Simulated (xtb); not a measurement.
**SnHClOF: frequency calculation**

The run: frequency calculation of SnHClOF, multiplicity 2. Method and program: GFN2-xTB (xtb 6.7.1).

The geometry was optimised with GFN2-xTB.

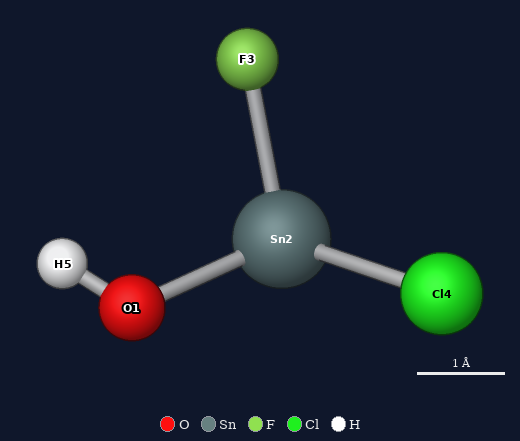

*The structure as given in the input (ball-and-stick view, seen at a tilt; atoms are numbered from 1 in the order of the input). Sticks mark near contacts.*

### Key numbers

- outcome: converged
- electrons treated: 25
- total energy: −16.040651 hartree
- dispersion energy: −0.002917 hartree
- basis functions: 29
- zero-point energy: 0.012971 hartree
- dipole moment: 3.58 D
- wavenumbers, lowest and highest: 69 and 3622 cm⁻¹
- hardware: 1 thread of Intel Xeon @ 2.70GHz, 189 GiB of memory available, shared host
- peak memory: 0.07 GiB

### Notes

Settings chosen away from the usual ones: method = gfn2-xtb; task = frequencies; x = {"hess_scc_accuracy": 3}; geo = {"prev": "A"}. These settings are looser than, or depart from, a standard set-up, so the numbers are not reference values for this system. The record of the run, not the program, notes: no spin polarisation: high-spin states lie too high.

### The input (start.xyz)
```
5
ClFHOSn
O     -0.607355     0.596563    -1.202715
Sn     0.316650    -0.798952     0.043963
F      1.741641     0.438722     1.032402
Cl    -1.342327    -1.601231     1.610497
H     -0.108608     1.364888    -1.484138
```

### File xcontrol
```
$hess
   sccacc=3
$end
```

Command:
```bash
xtb --gfn 2 --hess -I xcontrol --uhf 1 -- start.xyz > out.txt 2> xtb.err
```

### Output
```
* xtb version 6.7.1
   ID    Z sym.   atoms
    1    8 O      1
    2   50 Sn     2
    3    9 F      3
    4   17 Cl     4
    5    1 H      5

           -------------------------------------------------
          |                Calculation Setup                |
           -------------------------------------------------

          program call               : xtb --gfn 2 --hess -I xcontrol --uhf 1 -- start.xyz
          coordinate file            : start.xyz
          omp threads                :                     1

           -------------------------------------------------
          |                 G F N 2 - x T B                 |
           -------------------------------------------------

      * Hamiltonian:
        H0-scaling (s, p, d)           1.850000    2.230000    2.230000
        zeta-weighting                 0.500000
      * Dispersion:
        s8                             2.700000
        a1                             0.520000
        a2                             5.000000
        s9                             5.000000
      * Repulsion:
        kExp                           1.500000    1.000000
        rExp                           1.000000
      * Coulomb:
        alpha                          2.000000
        third order                    shell-resolved
        anisotropic                    true
        a3                             3.000000
        a5                             4.000000
        cn-shift                       1.200000
        cn-exp                         4.000000
        max-rad                        5.000000

          ...................................................
          :                      SETUP                      :
          :.................................................:
          :  # basis functions                  29          :
          :  # atomic orbitals                  27          :
          :  # shells                           11          :
          :  # electrons                        25          :
          :  max. iterations                   250          :
          :  Hamiltonian                  GFN2-xTB          :
          :  restarted?                      false          :
          :  GBSA solvation                  false          :
          :  PC potential                    false          :
          :  electronic temp.          300.0000000     K    :
          :  accuracy                    1.0000000          :
          :  -> integral cutoff          0.2500000E+02      :
          :  -> integral neglect         0.1000000E-07      :
          :  -> SCF convergence          0.1000000E-05 Eh   :
          :  -> wf. convergence          0.1000000E-03 e    :
          :  Broyden damping             0.4000000          :
          :  net charge                          0          :
          :  unpaired electrons                  1          :
          ...................................................

 iter      E             dE          RMSdq      gap      omega  full diag
   1    -13.6623221 -0.136623E+02  0.225E+01    3.37       0.0  T
   2    -13.9734435 -0.311121E+00  0.202E+01    5.55       1.0  T
   3    -15.9265580 -0.195311E+01  0.673E+00    7.67       1.0  T
   4    -16.0142577 -0.876997E-01  0.536E+00    7.13       1.0  T
   5    -16.0007536  0.135041E-01  0.487E+00    5.88       1.0  T
   6    -16.0513527 -0.505991E-01  0.207E+00    6.48       1.0  T
   7    -16.0588492 -0.749652E-02  0.707E-01    6.78       1.0  T
   8    -16.0588248  0.244458E-04  0.308E-01    6.75       1.0  T
   9    -16.0589137 -0.889087E-04  0.252E-01    6.76       1.0  T
  10    -16.0582205  0.693170E-03  0.601E-01    6.69       1.0  T
  11    -16.0589939 -0.773391E-03  0.162E-01    6.78       1.0  T
  12    -16.0589543  0.396371E-04  0.147E-01    6.83       1.0  T
  13    -16.0589898 -0.355066E-04  0.102E-01    6.82       1.0  T
  14    -16.0590181 -0.283582E-04  0.177E-02    6.80       2.5  T
  15    -16.0590191 -0.935512E-06  0.306E-03    6.80      14.6  T
  16    -16.0590191 -0.285439E-08  0.196E-03    6.80      22.8  T
  17    -16.0590190  0.139606E-07  0.353E-03    6.80      12.7  T
  18    -16.0590191 -0.194672E-07  0.627E-04    6.80      71.3  T
  19    -16.0590191  0.741419E-09  0.799E-04    6.80      56.0  T

   *** convergence criteria satisfied after 19 iterations ***

         #    Occupation            Energy/Eh            Energy/eV
      -------------------------------------------------------------
         1        2.0000           -1.0680897             -29.0642
       ...           ...                  ...                  ...
         7        2.0000           -0.4803477             -13.0709
         8        2.0000           -0.4794087             -13.0454
         9        2.0000           -0.4728846             -12.8678
        10        2.0000           -0.4680555             -12.7364
        11        2.0000           -0.4596928             -12.5089
        12        2.0000           -0.4585073             -12.4766
        13        1.0000           -0.4298473             -11.6967 (HOMO)
        14                         -0.1799549              -4.8968 (LUMO)
        15                         -0.1777687              -4.8373
        16                         -0.1563056              -4.2533
        17                         -0.1107647              -3.0141
        18                         -0.1000832              -2.7234
       ...                                ...                  ...
        27                          0.3671796               9.9915
      -------------------------------------------------------------
                  HL-Gap            0.2498924 Eh            6.7999 eV
             Fermi-level           -0.3744793 Eh          -10.1901 eV

 SCC (total)                   0 d,  0 h,  0 min,  0.007 sec
 SCC setup                      ...        0 min,  0.000 sec (  1.158%)
 Dispersion                     ...        0 min,  0.000 sec (  0.350%)
 classical contributions        ...        0 min,  0.000 sec (  0.163%)
 integral evaluation            ...        0 min,  0.001 sec ( 13.540%)
 iterations                     ...        0 min,  0.004 sec ( 60.668%)
 molecular gradient             ...        0 min,  0.002 sec ( 22.464%)
 printout                       ...        0 min,  0.000 sec (  1.533%)

         :::::::::::::::::::::::::::::::::::::::::::::::::::::
         ::                     SUMMARY                     ::
         :::::::::::::::::::::::::::::::::::::::::::::::::::::
         :: total energy             -16.040651464794 Eh    ::
         :: gradient norm              0.000058283676 Eh/a0 ::
         :: HOMO-LUMO gap              6.799917431702 eV    ::
         ::.................................................::
         :: SCC energy               -16.059017777472 Eh    ::
         :: -> isotropic ES            0.013109404515 Eh    ::
         :: -> anisotropic ES          0.001051071960 Eh    ::
         :: -> anisotropic XC         -0.001092776411 Eh    ::
         :: -> dispersion             -0.002917041880 Eh    ::
         :: repulsion energy           0.018366312678 Eh    ::
         :: add. restraining           0.000000000000 Eh    ::
         :: total charge               0.000000000425 e     ::
         :::::::::::::::::::::::::::::::::::::::::::::::::::::

           -------------------------------------------------
          |                Numerical Hessian                |
           -------------------------------------------------
step length          :   0.00500
SCC accuracy         :   3.00000
Hessian scale factor :   1.00000
frozen atoms in %    :   0.00000    0
RMS gradient         :   0.00006
estimated CPU  time      0.00 min

writing file <hessian>.

 projected vibrational frequencies (cm⁻¹)
eigval :       -0.00    -0.00    -0.00    -0.00     0.00     0.00
eigval :       69.39    75.88    98.45   249.80   271.15   325.27
eigval :      382.81   598.94  3621.95
           -------------------------------------------------
          |                Property Printout                |
           -------------------------------------------------

    * Orbital Energies and Occupations

         #    Occupation            Energy/Eh            Energy/eV
      -------------------------------------------------------------
         1        2.0000           -1.0680894             -29.0642
         2        2.0000           -0.8745598             -23.7980
         3        2.0000           -0.7543488             -20.5269
         4        2.0000           -0.6788417             -18.4722
         5        2.0000           -0.5586383             -15.2013
         6        2.0000           -0.4895734             -13.3220
         7        2.0000           -0.4803482             -13.0709
         8        2.0000           -0.4794094             -13.0454
         9        2.0000           -0.4728852             -12.8679
        10        2.0000           -0.4680565             -12.7365
        11        2.0000           -0.4596927             -12.5089
        12        2.0000           -0.4585073             -12.4766
        13        1.0000           -0.4298473             -11.6967 (HOMO)
        14                         -0.1799506              -4.8967 (LUMO)
        15                         -0.1777656              -4.8372
        16                         -0.1563017              -4.2532
        17                         -0.1107576              -3.0139
        18                         -0.1000772              -2.7232
        19                         -0.0840958              -2.2884
        20                         -0.0020352              -0.0554
        21                         -0.0016714              -0.0455
        22                          0.0009256               0.0252
        23                          0.0024331               0.0662
        24                          0.0100167               0.2726
       ...                                ...                  ...
        27                          0.3671835               9.9916
      -------------------------------------------------------------
                  HL-Gap            0.2498967 Eh            6.8000 eV
             Fermi-level           -0.3744782 Eh          -10.1901 eV

     #   Z          covCN         q      C6AA      α(0)
     1   8 O        1.558    -0.499    22.947     6.463
     2  50 Sn       2.233     0.593   408.876    42.483
     3   9 F        0.680    -0.332    12.704     4.208
     4  17 Cl       0.798    -0.085   101.679    15.425
     5   1 H        0.807     0.323     0.656     1.272

 Mol. C6AA /au·bohr⁶  :       1507.372729
 Mol. C8AA /au·bohr⁸  :     106718.138463
 Mol. α(0) /au        :         69.851368

Wiberg/Mayer (AO) data.
largest (>0.10) Wiberg bond orders for each atom

 ---------------------------------------------------------------------------
     #   Z sym  total        # sym  WBO       # sym  WBO       # sym  WBO
 ---------------------------------------------------------------------------
     1   8 O    2.104 --     2 Sn   0.913     5 H    0.874     4 Cl   0.189
                             3 F    0.128
     2  50 Sn   2.621 --     1 O    0.913     4 Cl   0.881     3 F    0.807
     3   9 F    1.101 --     2 Sn   0.807     4 Cl   0.165     1 O    0.128
     4  17 Cl   1.237 --     2 Sn   0.881     1 O    0.189     3 F    0.165
     5   1 H    0.896 --     1 O    0.874
 ---------------------------------------------------------------------------

Topologies differ in total number of bonds
Writing topology from bond orders to xtbtopo.mol

molecular dipole:
                 x           y           z       tot (Debye)
 q only:       -0.014      -0.645      -0.626
   full:        0.319      -0.874      -1.057       3.580
molecular quadrupole (traceless):
                xx          xy          yy          xz          yz          zz
 q only:       -4.455      -2.426       5.186      -3.841      -1.323      -0.731
  q+dip:       -4.954      -3.939       6.162      -4.719      -0.366      -1.208
   full:       -5.535      -5.195       6.822      -5.203       0.600      -1.286
Molecule has no symmetry elements
It seems to be the C1 point group

           -------------------------------------------------
          |               Frequency Printout                |
           -------------------------------------------------
 projected vibrational frequencies (cm⁻¹)
eigval :       -0.00    -0.00    -0.00    -0.00     0.00     0.00
eigval :       69.39    75.88    98.45   249.80   271.15   325.27
eigval :      382.81   598.94  3621.95
 reduced masses (amu)
   1: 27.31   2: 46.98   3: 40.06   4: 84.58   5: 67.73   6: 75.51   7: 39.92   8: 35.65
   9: 23.36  10: 31.23  11: 27.51  12: 35.18  13: 30.50  14:  3.10  15:  1.89
 IR intensities (km·mol⁻¹)
   1:  4.39   2:  0.21   3:  2.72   4:  0.24   5:  0.56   6:  0.67   7:  9.39   8:  2.70
   9: 10.44  10: 43.43  11:137.20  12: 40.43  13: 50.87  14:108.97  15:106.92
 Raman intensities (Ä⁴*amu⁻¹)
   1:  0.00   2:  0.00   3:  0.00   4:  0.00   5:  0.00   6:  0.00   7:  0.00   8:  0.00
   9:  0.00  10:  0.00  11:  0.00  12:  0.00  13:  0.00  14:  0.00  15:  0.00
 output can be read by thermo (or use thermo option).
 writing <g98.out> molden fake output.
 recommended (thermochemical) frequency scaling factor: 1.0
           -------------------------------------------------
          |             Thermodynamic Functions             |
           -------------------------------------------------

c1  symmetry found (for desy threshold:  0.10E+00) used in thermo

          ...................................................
          :                      SETUP                      :
          :.................................................:
          :  # frequencies                           9      :
          :  # imaginary freq.                       0      :
          :  linear?                             false      :
          :  only rotor calc.                    false      :
          :  symmetry                               c1      :
          :  rotational number                       1      :
          :  scaling factor                  1.0000000      :
          :  rotor cutoff                   50.0000000 cm⁻¹ :
          :  imag. cutoff                  -20.0000000 cm⁻¹ :
          :.................................................:

    mode    ω/cm⁻¹     T·S(HO)/kcal·mol⁻¹    T·S(FR)/kcal·mol⁻¹   T·S(vib)
   ------------------------------------------------------------------------
       1     69.39    -1.24345 ( 78.77%)    -0.95915 ( 21.23%)    -1.18309
       2     75.88    -1.19102 ( 84.14%)    -0.93269 ( 15.86%)    -1.15004
       3     98.45    -1.03901 ( 93.76%)    -0.85563 (  6.24%)    -1.02756
       4    249.80    -0.51638 ( 99.84%)    -0.57991 (  0.16%)    -0.51648
       5    271.15    -0.47371 ( 99.88%)    -0.55562 (  0.12%)    -0.47381
   ------------------------------------------------------------------------

   temp. (K)  partition function   enthalpy   heat capacity  entropy
                                   cal/mol     cal/K/mol   cal/K/mol   J/K/mol
 298.15  VIB   94.1                 2594.866     13.116     17.357
         ROT  0.237E+06              888.752      2.981     27.572
         INT  0.223E+08             3483.619     16.097     44.929
         TR   0.254E+28             1481.254      4.968     41.615
         TOT                        4964.8727    21.0654    86.5437   362.0987

       T/K    H(0)-H(T)+PV         H(T)/Eh          T*S/Eh         G(T)/Eh
   ------------------------------------------------------------------------
    298.15    0.791203E-02    0.208831E-01    0.411197E-01   -0.202366E-01
   ------------------------------------------------------------------------

         :::::::::::::::::::::::::::::::::::::::::::::::::::::
         ::                  THERMODYNAMIC                  ::
         :::::::::::::::::::::::::::::::::::::::::::::::::::::
         :: total free energy         -16.060888029206 Eh   ::
         ::.................................................::
         :: total energy              -16.040651466010 Eh   ::
         :: zero point energy           0.012971102696 Eh   ::
         :: G(RRHO) w/o ZPVE           -0.033207665892 Eh   ::
         :: G(RRHO) contrib.           -0.020236563196 Eh   ::
         :::::::::::::::::::::::::::::::::::::::::::::::::::::

           -------------------------------------------------
          | TOTAL ENERGY              -16.040651466010 Eh   |
          | TOTAL ENTHALPY            -16.019768335029 Eh   |
          | TOTAL FREE ENERGY         -16.060888029206 Eh   |
          | GRADIENT NORM               0.000056253358 Eh/α |
          | HOMO-LUMO GAP               6.800034519680 eV   |
           -------------------------------------------------

------------------------------------------------------------------------
------------------------------------------------------------------------
 total:
 *  cpu-time:     0 d,  0 h,  0 min,  0.104 sec
 * ratio c/w:     0.986 speedup
 SCF:
 *  cpu-time:     0 d,  0 h,  0 min,  0.007 sec
 * ratio c/w:     0.988 speedup
 analytical hessian:
 *  cpu-time:     0 d,  0 h,  0 min,  0.086 sec
 * ratio c/w:     0.987 speedup
```

### File vibspectrum
```
$vibrational spectrum
#  mode     symmetry     wave number   IR intensity    selection rules
#                         cm**(-1)      (km*mol⁻¹)        IR
     1                      -0.00         0.00000          -
     2                      -0.00         0.00000          -
     3                      -0.00         0.00000          -
     4                      -0.00         0.00000          -
     5                       0.00         0.00000          -
     6                       0.00         0.00000          -
     7        a             69.39         9.39483         YES
     8        a             75.88         2.69953         YES
     9        a             98.45        10.44484         YES
    10        a            249.80        43.42719         YES
    11        a            271.15       137.20339         YES
    12        a            325.27        40.42944         YES
    13        a            382.81        50.86994         YES
    14        a            598.94       108.97274         YES
    15        a           3621.95       106.92186         YES
$end
```

### Standard error
```
normal termination of xtb
```

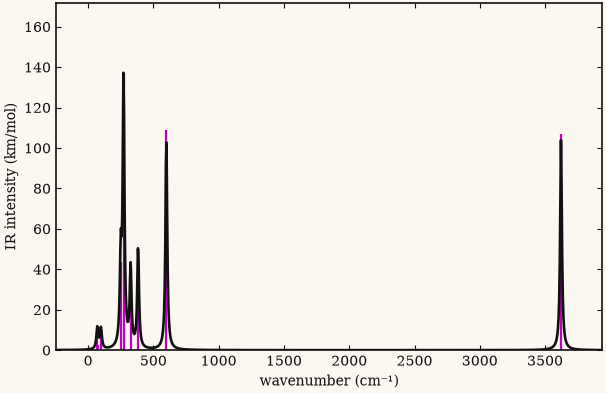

*Harmonic infrared spectrum, unscaled: sticks (degenerate modes added up, dark ones marked on the axis) with a Lorentzian envelope of 16 cm⁻¹ full width, scaled to the tallest stick.*

9 modes from 69 to 3622 cm⁻¹, none imaginary. The strongest line is at 271 cm⁻¹ (137 km/mol). All modes, in cm⁻¹ (km/mol): 69 (9.4), 76 (2.7), 98 (10.4), 250 (43), 271 (137), 325 (40), 383 (51), 599 (109), 3622 (107).
